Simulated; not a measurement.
# Nudged elastic band of TaHOF5 (part 1 of 2)

TaHOF5, multiplicity 2, computed with UKS PBE/def2-SVP.

The run did not end well. It belongs to a series of runs on one base structure; here: band between the two ends.

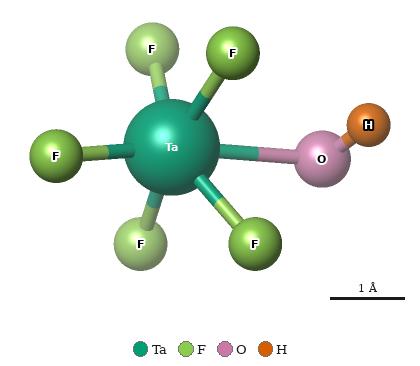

**Figure 1.** The structure as given in the input (ball-and-stick view, seen at a tilt). Sticks mark near contacts.

**The input**
```yaml
crystal:
  periodic: [false, false, false]
  atoms:
    - { symbol: Ta, position_ang: [0.445037, -0.15237, -0.056264] }
    - { symbol: F, position_ang: [1.612263, -1.713735, -0.221811] }
    - { symbol: F, position_ang: [0.845703, -0.208259, 1.809457] }
    - { symbol: F, position_ang: [0.478266, -0.02072, -1.942324] }
    - { symbol: F, position_ang: [0.205574, 1.710127, 0.075877] }
    - { symbol: F, position_ang: [-1.248802, -0.935493, 0.095737] }
    - { symbol: O, position_ang: [2.618793, 0.290825, -0.186088] }
    - { symbol: H, position_ang: [3.050266, 0.114423, 0.687916] }
magnetization:
  spin_polarized: true
  initial_magnetization: 1
basis:
  gaussian: { orbitals: def2-SVP }
hamiltonian:
  xc: pbe
neb:
  order_check: false
  images: 5
  f_tol: 0.05
  max_iterations: 60
  final_atoms:
    - { symbol: Ta, position_ang: [0.45135047, -0.1926412, 0.13837451] }
    - { symbol: F, position_ang: [1.3873857, -1.85512898, 0.07704363] }
    - { symbol: F, position_ang: [0.72476661, -0.13940776, 2.00053342] }
    - { symbol: F, position_ang: [1.0931889, 0.08889544, -1.68562504] }
    - { symbol: F, position_ang: [-0.06497723, 1.62612771, 0.15845691] }
    - { symbol: F, position_ang: [-1.25022122, -0.92167104, -0.1418105] }
    - { symbol: O, position_ang: [2.52134731, 0.60631251, -0.02484491] }
    - { symbol: H, position_ang: [3.14425947, -0.12768867, -0.25962802] }
  initial_path:
    images:
      - { positions_ang: [[0.445037, -0.15237, -0.056264], [1.612263, -1.713735, -0.221811], [0.845703, -0.208259, 1.809457], [0.478266, -0.02072, -1.942324], [0.205574, 1.710127, 0.075877], [-1.248802, -0.935493, 0.095737], [2.618793, 0.290825, -0.186088], [3.050266, 0.114423, 0.687916]] }
      - { positions_ang: [[0.30318471, -0.06398134, -0.03793094], [1.8031886, -1.18835624, -0.15074269], [0.57545755, -0.07544117, 1.84867814], [0.32017521, -0.00201417, -1.93809936], [-0.1121297, 1.76762483, 0.02853817], [-1.20944076, -1.1021116, 0.08719441], [2.98083035, 0.08943852, -0.12864481], [3.34583405, -0.34036084, 0.55350709]] }
      - { positions_ang: [[0.16133242, 0.02440733, -0.01959788], [1.99411419, -0.66297747, -0.07967439], [0.30521209, 0.05737667, 1.88789928], [0.16208442, 0.01669165, -1.93387471], [-0.4298334, 1.82512266, -0.01880067], [-1.17007952, -1.26873021, 0.07865181], [3.3428677, -0.11194796, -0.07120162], [3.64140209, -0.79514468, 0.41909817]] }
      - { positions_ang: [[0.01948014, 0.11279599, -0.00126482], [2.18503979, -0.13759871, -0.00860608], [0.03496664, 0.1901945, 1.92712042], [0.00399363, 0.03539748, -1.92965007], [-0.74753711, 1.8826205, -0.0661395], [-1.13071827, -1.43534881, 0.07010922], [3.70490505, -0.31333443, -0.01375843], [3.93697014, -1.24992852, 0.28468926]] }
      - { positions_ang: [[0.16343691, 0.01098359, 0.04528162], [1.91915509, -0.7101088, 0.01994382], [0.26489996, 0.08032708, 1.95159142], [0.36705872, 0.05323013, -1.84830839], [-0.52001715, 1.7971229, 0.00872597], [-1.17055259, -1.26412289, -0.00053069], [3.3103858, -0.00678545, -0.01745392], [3.67273325, -0.87584857, 0.10325016]] }
      - { positions_ang: [[0.30739369, -0.0908288, 0.09182807], [1.6532704, -1.28261889, 0.04849373], [0.49483328, -0.02954034, 1.97606242], [0.73012381, 0.07106278, -1.76696671], [-0.29249719, 1.71162531, 0.08359144], [-1.2103869, -1.09289696, -0.07117059], [2.91586656, 0.29976353, -0.02114941], [3.40849636, -0.50176862, -0.07818893]] }
      - { positions_ang: [[0.45135047, -0.1926412, 0.13837451], [1.3873857, -1.85512898, 0.07704363], [0.72476661, -0.13940776, 2.00053342], [1.0931889, 0.08889544, -1.68562504], [-0.06497723, 1.62612771, 0.15845691], [-1.25022122, -0.92167104, -0.1418105], [2.52134731, 0.60631251, -0.02484491], [3.14425947, -0.12768867, -0.25962802]] }
```

Hardware: 4 threads of Intel Xeon (Granite Rapids), 32 GiB of memory available, shared host.

Launch command:
```bash
dft run input.yaml --threads 4 --pin off --max-ram 5120MiB --backend cpu --events-out ev --progress --plain --runs-dir out
```

**Output**
```
Engine: dft, x86_64-unknown-linux-gnu
Functional definition: PBE
  parameter kappa = 0.804
  parameter beta = 0.06672455060314922
  exchange = pbe_x(kappa = kappa, mu = beta*pi^2/3)
  correlation = pbe_c(beta = beta)
1245 factors; their error is unknown
mean field evaluation 1: about -17171.2272 eV, gradient 5.4e1 eV
mean field evaluation 2: about -17057.8321 eV, gradient 1.9e2 eV
mean field evaluation 4: about -17179.9445 eV, gradient 1.8e1 eV
mean field evaluation 8: about -17181.0403 eV, gradient 5.4e-1 eV
mean field evaluation 16: about -17180.9699 eV, gradient 9.9e-4 eV
mean field evaluation 32: about -17180.4696 eV, gradient 1.0e1 eV
mean field -17180.96991978 eV, -631.3889988723 hartree, gradient 1.8e-5 eV, S^2 0.752961; 4 other end points of the search recorded, 0 dependent functions left out
the calculation of the forces begins
reference -17180.96998832 eV, -631.3890013912 hartree; 34, 33 occupied and 87, 88 virtual orbitals, 1245 factors
1245 factors; their error is unknown
mean field evaluation 64: about -17180.9479 eV, gradient 2.2e0 eV
mean field -17180.96990506 eV, -631.3889983312 hartree, gradient 1.6e-5 eV, S^2 0.752934; 4 other end points of the search recorded, 0 dependent functions left out
[... from here on the field's lines of each further geometry are left out, up to the last ...]
NEB iter   1: max|band force component| = 1.089e1 eV/Å  barrier→ = 4.4288 eV  barrier← = 4.4288 eV  Δτ_max = 0.2000 Å  (520 SCF iters)
NEB iter   2: max|band force component| = 6.608e0 eV/Å  barrier→ = 2.4173 eV  barrier← = 2.4172 eV  Δτ_max = 0.2000 Å  (218 SCF iters)
NEB iter   3: max|band force component| = 9.467e0 eV/Å  barrier→ = 2.1167 eV  barrier← = 2.1167 eV  Δτ_max = 0.0996 Å  (222 SCF iters)
NEB iter   4: max|band force component| = 1.659e0 eV/Å  barrier→ = 1.3002 eV  barrier← = 1.3002 eV  Δτ_max = 0.1977 Å  (220 SCF iters)
NEB iter   5: max|band force component| = 1.188e0 eV/Å  barrier→ = 1.2034 eV  barrier← = 1.2034 eV  Δτ_max = 0.1970 Å  (222 SCF iters)
NEB iter   6: max|band force component| = 6.377e-1 eV/Å  barrier→ = 1.0657 eV  barrier← = 1.0657 eV  Δτ_max = 0.1995 Å  (265 SCF iters)
NEB iter   7: max|band force component| = 1.796e0 eV/Å  barrier→ = 0.9798 eV  barrier← = 0.9798 eV  Δτ_max = 0.1015 Å  (336 SCF iters)
NEB iter   8: max|band force component| = 8.769e-1 eV/Å  barrier→ = 0.9404 eV  barrier← = 0.9404 eV  Δτ_max = 0.2000 Å  (395 SCF iters)
NEB iter   9: max|band force component| = 4.867e-1 eV/Å  barrier→ = 0.8910 eV  barrier← = 0.8910 eV  CI = image 3  Δτ_max = 0.2000 Å  (389 SCF iters)
NEB iter  10: max|band force component| = 5.040e-1 eV/Å  barrier→ = 0.9024 eV  barrier← = 0.9024 eV  CI = image 3  Δτ_max = 0.1037 Å  (366 SCF iters)
NEB iter  11: max|band force component| = 5.464e-1 eV/Å  barrier→ = 0.8850 eV  barrier← = 0.8850 eV  CI = image 3  Δτ_max = 0.0502 Å  (345 SCF iters)
NEB iter  12: max|band force component| = 2.823e-1 eV/Å  barrier→ = 0.8726 eV  barrier← = 0.8726 eV  CI = image 3  Δτ_max = 0.0505 Å  (287 SCF iters)
NEB iter  13: max|band force component| = 2.389e-1 eV/Å  barrier→ = 0.8604 eV  barrier← = 0.8604 eV  CI = image 3  Δτ_max = 0.0505 Å  (318 SCF iters)
NEB iter  14: max|band force component| = 2.045e-1 eV/Å  barrier→ = 0.8479 eV  barrier← = 0.8479 eV  CI = image 3  Δτ_max = 0.0506 Å  (324 SCF iters)
NEB iter  15: max|band force component| = 3.071e-1 eV/Å  barrier→ = 0.8318 eV  barrier← = 0.8318 eV  CI = image 3  Δτ_max = 0.0251 Å  (275 SCF iters)
NEB iter  16: max|band force component| = 2.810e-1 eV/Å  barrier→ = 0.8298 eV  barrier← = 0.8298 eV  CI = image 3  Δτ_max = 0.0251 Å  (235 SCF iters)
NEB iter  17: max|band force component| = 1.958e-1 eV/Å  barrier→ = 0.8259 eV  barrier← = 0.8258 eV  CI = image 3  Δτ_max = 0.0252 Å  (287 SCF iters)
NEB iter  18: max|band force component| = 1.990e-1 eV/Å  barrier→ = 0.8180 eV  barrier← = 0.8180 eV  CI = image 3  Δτ_max = 0.0252 Å  (235 SCF iters)
NEB iter  19: max|band force component| = 2.243e-1 eV/Å  barrier→ = 0.8089 eV  barrier← = 0.8089 eV  CI = image 3  Δτ_max = 0.0251 Å  (293 SCF iters)
NEB iter  20: max|band force component| = 2.410e-1 eV/Å  barrier→ = 0.8050 eV  barrier← = 0.8050 eV  CI = image 3  Δτ_max = 0.0503 Å  (224 SCF iters)
NEB iter  21: max|band force component| = 2.856e-1 eV/Å  barrier→ = 0.8085 eV  barrier← = 0.8085 eV  CI = image 3  Δτ_max = 0.0252 Å  (298 SCF iters)
NEB iter  22: max|band force component| = 2.745e-1 eV/Å  barrier→ = 0.8061 eV  barrier← = 0.8061 eV  CI = image 3  Δτ_max = 0.0504 Å  (230 SCF iters)
NEB iter  23: max|band force component| = 2.628e-1 eV/Å  barrier→ = 0.7996 eV  barrier← = 0.7996 eV  CI = image 3  Δτ_max = 0.1016 Å  (226 SCF iters)
NEB iter  24: max|band force component| = 2.258e-1 eV/Å  barrier→ = 0.7859 eV  barrier← = 0.7858 eV  CI = image 3  Δτ_max = 0.1011 Å  (237 SCF iters)
NEB iter  25: max|band force component| = 3.131e-1 eV/Å  barrier→ = 0.7632 eV  barrier← = 0.7632 eV  CI = image 3  Δτ_max = 0.1007 Å  (231 SCF iters)
NEB iter  26: max|band force component| = 3.244e-1 eV/Å  barrier→ = 0.7424 eV  barrier← = 0.7424 eV  CI = image 3  Δτ_max = 0.0506 Å  (238 SCF iters)
NEB iter  27: max|band force component| = 3.029e-1 eV/Å  barrier→ = 0.7251 eV  barrier← = 0.7251 eV  CI = image 3  Δτ_max = 0.0504 Å  (244 SCF iters)
NEB iter  28: max|band force component| = 3.347e-1 eV/Å  barrier→ = 0.7064 eV  barrier← = 0.7064 eV  CI = image 3  Δτ_max = 0.0986 Å  (224 SCF iters)
NEB iter  29: max|band force component| = 3.694e-1 eV/Å  barrier→ = 0.6850 eV  barrier← = 0.6850 eV  CI = image 3  Δτ_max = 0.2000 Å  (243 SCF iters)
NEB iter  30: max|band force component| = 4.237e-1 eV/Å  barrier→ = 0.6590 eV  barrier← = 0.6590 eV  CI = image 3  Δτ_max = 0.1964 Å  (205 SCF iters)
NEB iter  31: max|band force component| = 4.898e-1 eV/Å  barrier→ = 0.6093 eV  barrier← = 0.6093 eV  CI = image 3  Δτ_max = 0.2000 Å  (208 SCF iters)
NEB iter  32: max|band force component| = 9.338e-1 eV/Å  barrier→ = 0.6058 eV  barrier← = 0.6058 eV  CI = image 3  Δτ_max = 0.0999 Å  (210 SCF iters)
NEB iter  33: max|band force component| = 9.010e-1 eV/Å  barrier→ = 0.5639 eV  barrier← = 0.5639 eV  CI = image 3  Δτ_max = 0.2000 Å  (210 SCF iters)
NEB iter  34: max|band force component| = 8.935e-1 eV/Å  barrier→ = 0.4517 eV  barrier← = 0.4517 eV  CI = image 3  Δτ_max = 0.2000 Å  (209 SCF iters)
NEB iter  35: max|band force component| = 1.301e0 eV/Å  barrier→ = 0.2947 eV  barrier← = 0.2947 eV  CI = image 3  Δτ_max = 0.1973 Å  (205 SCF iters)
NEB iter  36: max|band force component| = 8.688e-1 eV/Å  barrier→ = 0.2427 eV  barrier← = 0.2427 eV  CI = image 3  Δτ_max = 0.1951 Å  (196 SCF iters)
NEB iter  37: max|band force component| = 3.990e-1 eV/Å  barrier→ = 0.1466 eV  barrier← = 0.1466 eV  CI = image 3  Δτ_max = 0.2000 Å  (209 SCF iters)
NEB iter  38: max|band force component| = 5.362e-1 eV/Å  barrier→ = 0.1227 eV  barrier← = 0.1227 eV  CI = image 3  Δτ_max = 0.0983 Å  (209 SCF iters)
NEB iter  39: max|band force component| = 3.205e-1 eV/Å  barrier→ = 0.1202 eV  barrier← = 0.1202 eV  CI = image 3  Δτ_max = 0.1663 Å  (199 SCF iters)
NEB iter  40: max|band force component| = 1.942e-1 eV/Å  barrier→ = 0.0775 eV  barrier← = 0.0775 eV  CI = image 3  Δτ_max = 0.1929 Å  (209 SCF iters)
NEB iter  41: max|band force component| = 1.947e-1 eV/Å  barrier→ = 0.1163 eV  barrier← = 0.1163 eV  CI = image 3  Δτ_max = 0.1854 Å  (211 SCF iters)
NEB iter  42: max|band force component| = 2.618e-1 eV/Å  barrier→ = 0.0803 eV  barrier← = 0.0803 eV  CI = image 3  Δτ_max = 0.1925 Å  (207 SCF iters)
NEB iter  43: max|band force component| = 1.385e-1 eV/Å  barrier→ = 0.1093 eV  barrier← = 0.1092 eV  CI = image 3  Δτ_max = 0.2000 Å  (206 SCF iters)
NEB iter  44: max|band force component| = 9.148e-1 eV/Å  barrier→ = 0.1235 eV  barrier← = 0.1235 eV  CI = image 3  Δτ_max = 0.0980 Å  (220 SCF iters)
NEB iter  45: max|band force component| = 4.024e-1 eV/Å  barrier→ = 0.0935 eV  barrier← = 0.0935 eV  CI = image 3  Δτ_max = 0.1063 Å  (208 SCF iters)
NEB iter  46: max|band force component| = 3.120e-1 eV/Å  barrier→ = 0.0840 eV  barrier← = 0.0839 eV  CI = image 3  Δτ_max = 0.1999 Å  (197 SCF iters)
NEB iter  47: max|band force component| = 6.811e-1 eV/Å  barrier→ = 0.0955 eV  barrier← = 0.0955 eV  CI = image 3  Δτ_max = 0.1003 Å  (210 SCF iters)
NEB iter  48: max|band force component| = 3.663e-1 eV/Å  barrier→ = 0.1129 eV  barrier← = 0.1129 eV  CI = image 3  Δτ_max = 0.2000 Å  (210 SCF iters)
NEB iter  49: max|band force component| = 1.987e-1 eV/Å  barrier→ = 0.1331 eV  barrier← = 0.1331 eV  CI = image 3  Δτ_max = 0.1380 Å  (209 SCF iters)
NEB iter  50: max|band force component| = 6.450e-1 eV/Å  barrier→ = 0.1765 eV  barrier← = 0.1765 eV  CI = image 3  Δτ_max = 0.0711 Å  (203 SCF iters)
NEB iter  51: max|band force component| = 6.091e-1 eV/Å  barrier→ = 0.1846 eV  barrier← = 0.1846 eV  CI = image 3  Δτ_max = 0.1434 Å  (193 SCF iters)
NEB iter  52: max|band force component| = 6.696e-1 eV/Å  barrier→ = 0.1626 eV  barrier← = 0.1626 eV  CI = image 3  Δτ_max = 0.1995 Å  (216 SCF iters)
NEB iter  53: max|band force component| = 1.083e0 eV/Å  barrier→ = 0.0533 eV  barrier← = 0.0533 eV  CI = image 5  Δτ_max = 0.1992 Å  (212 SCF iters)
NEB iter  54: max|band force component| = 5.375e-1 eV/Å  barrier→ = 0.0704 eV  barrier← = 0.0704 eV  CI = image 5  Δτ_max = 0.1979 Å  (224 SCF iters)
NEB iter  55: max|band force component| = 4.700e-1 eV/Å  barrier→ = 0.1828 eV  barrier← = 0.1828 eV  CI = image 2  Δτ_max = 0.2000 Å  (223 SCF iters)
NEB iter  56: max|band force component| = 9.578e-1 eV/Å  barrier→ = 0.1469 eV  barrier← = 0.1469 eV  CI = image 5  Δτ_max = 0.1993 Å  (227 SCF iters)
NEB iter  57: max|band force component| = 8.750e-1 eV/Å  barrier→ = 0.2364 eV  barrier← = 0.2364 eV  CI = image 2  Δτ_max = 0.2000 Å  (227 SCF iters)
NEB iter  58: max|band force component| = 7.459e-1 eV/Å  barrier→ = 0.1070 eV  barrier← = 0.1070 eV  CI = image 2  Δτ_max = 0.2000 Å  (233 SCF iters)
NEB iter  59: max|band force component| = 5.003e-1 eV/Å  barrier→ = 0.1080 eV  barrier← = 0.1079 eV  CI = image 2  Δτ_max = 0.2000 Å  (202 SCF iters)
the calculation of the forces begins
reference -17180.94014010 eV, -631.3879044891 hartree; 34, 33 occupied and 87, 88 virtual orbitals, 1245 factors
these checks for a lower state are left out or cut short: starts, cluster_reference, orbital_swaps, neighbouring_geometries, increment
1245 factors; their error is unknown
mean field -17180.93646597 eV, -631.3877694673 hartree, gradient 1.3e-5 eV, S^2 0.753444; 0 other end points of the search recorded, 0 dependent functions left out
the calculation of the forces begins
reference -17180.93653466 eV, -631.3877719918 hartree; 34, 33 occupied and 87, 88 virtual orbitals, 1245 factors
NEB iter  60: max|band force component| = 2.860e-1 eV/Å  barrier→ = 0.0484 eV  barrier← = 0.0484 eV  CI = image 2  Δτ_max = 0.1926 Å  (208 SCF iters)
```

Time and hardware: the PBE/def2-SVP path search behind this (8 atoms in its input) lasted 7.9 min of wall time on 4 threads of Intel Xeon 6975P-C (Granite Rapids). The machine was shared, so the time is rough. The program was a development build.
